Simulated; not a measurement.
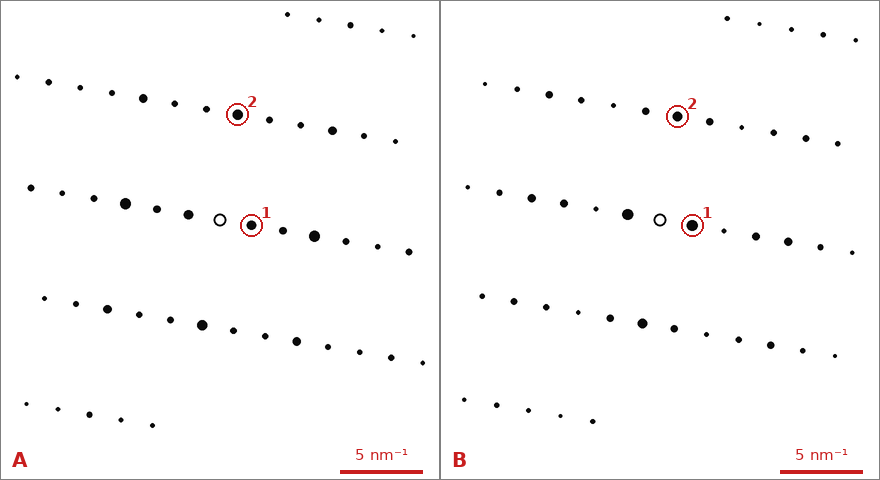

Kinematic electron diffraction patterns (200 kV, B = 0.5 Å², same scale) along [1-10] of the run's own cell, for the start and the end of one relaxation of ReP2 with DFT PBEsol, scalar-relativistic, plane waves, PAW. k mesh 12×12×6. The start is a generated model structure, and the relaxation ends in the nearest stationary point of its symmetry, not necessarily the ground state. Spot 1 is 0 0 -1 and spot 2 is 1 1 0 in both.

Start structure:

```
CELL_PARAMETERS angstrom
3.10559 0.00000 0.00000
-1.55280 2.68952 0.00000
0.00000 0.00000 5.00996
ATOMIC_POSITIONS crystal
Re 0.00000 0.00000 0.00000
P 0.33333 0.66667 0.25200
P 0.66667 0.33333 0.74800
```

Question: Which pattern belongs to the start structure, and which to the relaxed one?

Answer: B is the start: its cell gives d(1) = 5.010 Å, d(2) = 1.553 Å and an angle of 90.0°. A is the relaxed structure, with d(1) = 5.097 Å (+1.7 %), d(2) = 1.524 Å (-1.8 %) and 90.0°.

Question: Name reflections whose intensity changes strongly on relaxation.

Answer: 0 0 2 goes from 1.8 to 22 % of the strongest spot; 0 0 3 goes from 24 to 100 % of the strongest spot; 1 1 -3 goes from 10 to 34 % of the strongest spot.

Question: What did the relaxation do to the structure and the energy?

Answer: The volume changed by -2.0 % to 13.67 Å³ an atom; with the mean shift removed, the atoms moved by up to 0.39 Å relative to the cell; the space group stayed P-3m1 (No. 164); the free energy fell by 990 meV an atom. Relaxed cell: a = 3.048 Å, b = 3.048 Å, c = 5.097 Å, α = 90.00°, β = 90.00°, γ = 120.00°.

Time and hardware: the PBEsol cell relaxation behind this (3 atoms in its input) took 17 s of wall time on 4 threads (processor not recorded). Command: `dft run input.yaml --threads 4 --pin off --max-ram 4096MiB --backend cpu --events-out ev --progress --plain --runs-dir out`. The program was a development build.
